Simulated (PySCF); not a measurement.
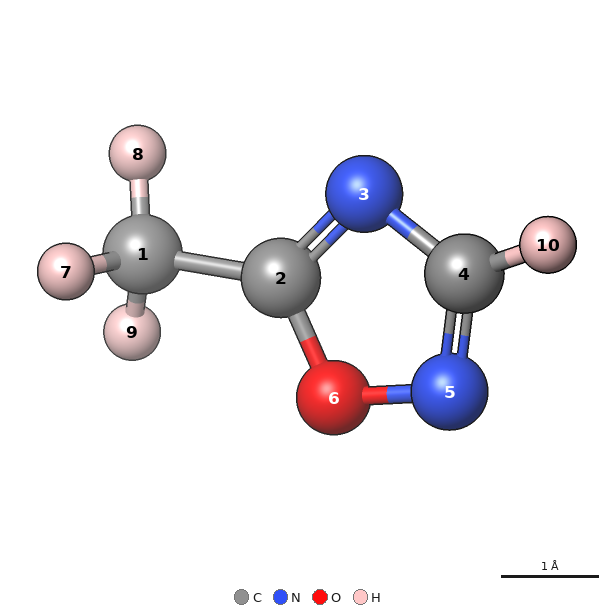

Orthographic view. Atoms fade into the background with distance from the viewer. Geometry: a frame of a GFN2-xTB molecular-dynamics simulation, not a minimum.

Give the geometry as a Z-matrix, atoms in numerical order, with these reference atoms: 2 to 1; 3 to 2, 1; 4 to 3, 2, 1; 5 to 4, 3, 2; 6 to 5, 4, 3; 7 to 1, 2, 3; 8 to 1, 7, 2; 9 to 1, 8, 7; 10 to 4, 5, 6.

```
C  
C    1   1.578
N    2   1.313   1   129.4
C    3   1.404   2   102.5   1   176.8
N    4   1.276   3   112.7   2     8.4
O    5   1.342   4   105.6   3    -5.2
H    1   1.103   2   111.2   3   -98.4
H    1   1.055   7   103.1   2  -112.0
H    1   1.060   8   130.2   7   121.3
H    4   1.091   5   120.0   6   174.4
```

Timing: the PBE0/pcSseg-1 NMR shielding run behind this (10 atoms in its input) took 20 s on one thread (processor not recorded).
